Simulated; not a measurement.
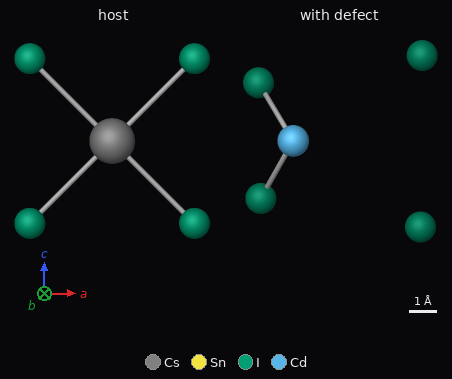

Left: perfect CsSnI₃. Right: the same region with one point defect, after relaxing the atoms in a supercell of 40 sites. A ball-and-stick model of the atoms within 4.6 Å of one point, in a slice 3.4 Å thick across the line of sight, seen along the b axis.

The calculation used DFT, PBEsol, PAW, plane waves. (plane-wave cutoff 420 eV; k-point mesh 1 × 1 × 1; mesh shifted by (0.25, 0.25, 0.25); no spin polarisation) Fermi-Dirac smearing of 0.01 eV. A uniform background neutralises the charged cell. The axes drawn are those of the host's conventional cell.

Q: Which defect is it?

A: A caesium atom is replaced by cadmium.

The charge state of the cell is +1.

Q: What does the relaxation do around it?

A: The Cd atom ends with 5 I at 2.90 to 2.99 Å. Of the host's atoms, an iodine atom moves furthest from its site, by 0.96 Å. The Cd atom itself moves about 2.39 Å from where it was put, the exact value depending on how a shift of the host is counted.

Limits of the set-up: the cell is charged, on a uniform background, and energies carry no finite-size correction.

The PBEsol relaxation behind this (40 atoms in its input) took 29 s (wall time) on one NVIDIA GB200 GPU, with 8 threads of Arm Neoverse V2. The command was `dft run in.yaml --threads 8 --pin off --max-ram 118750MiB --runs-dir r --events-out ev --progress --plain --backend cuda --devices 0, --max-vram 170GiB`. The machine was shared with other jobs. The program was a development build.
